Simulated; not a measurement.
# alpha-Ga₂S₃ ferroelectric layer monolayer: electron bands

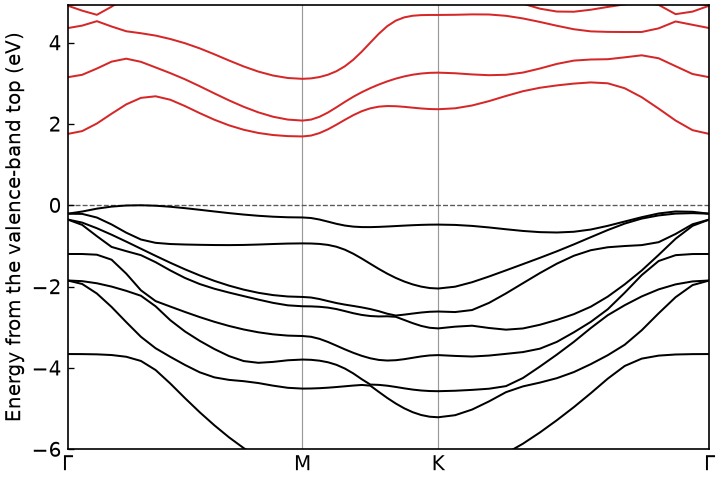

Alpha-Ga₂S₃ ferroelectric layer monolayer, a = 3.552 Å in the plane. The plot shows bands computed with LDA (a plane-wave cutoff of 420 eV and 18 × 18 × 1 k-points). Zero is the top of the valence band.

On the lines shown, the highest filled state is between Γ and M (about 31 % of the way from Γ), the lowest empty one at M. That makes an indirect gap of 1.69 eV. Vertical transitions start at 1.96 eV, at Γ. Gaps from LDA tend to fall short of measured ones, often by a third or more.

Measured cost: 19 s on 4 threads of Arm Neoverse V2, shared host (SCF, bands and DOS, LDA, Ga2S3, 5 atoms, k-mesh 18×18×1, cutoff 420 eV).
